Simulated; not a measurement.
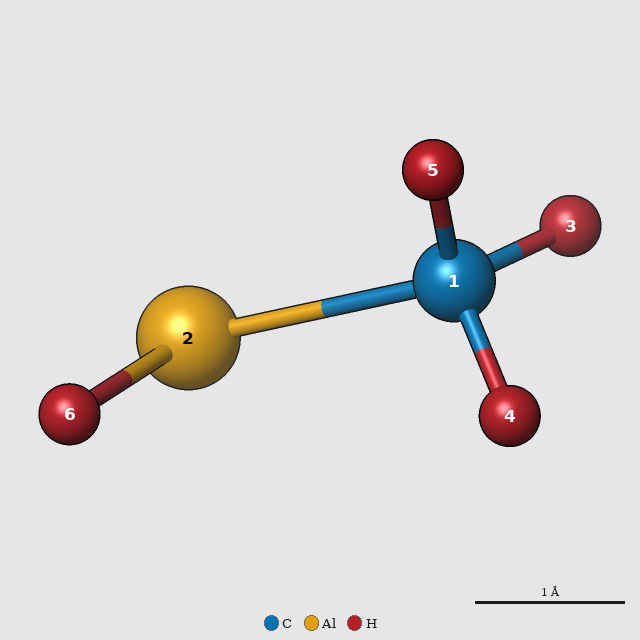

State: charge −1, singlet. Computed geometry: PBE0-D4/def2-TZVPD optimisation. No frequency run is at hand to confirm it as a minimum.

Which atoms are bonded, and how long are the bonds?

| bond | length (Å) |
| --- | --- |
| C1–Al2 | 2.054 |
| C1–H3 | 1.096 |
| C1–H4 | 1.101 |
| C1–H5 | 1.101 |
| Al2–H6 | 1.702 |

Time and hardware: the PBE0-D4/def2-TZVPD run behind this (6 atoms in its input) took 18 s of wall time on 2 threads of Intel Xeon at 2.5 GHz. The host was shared with other jobs. The program was a development build.
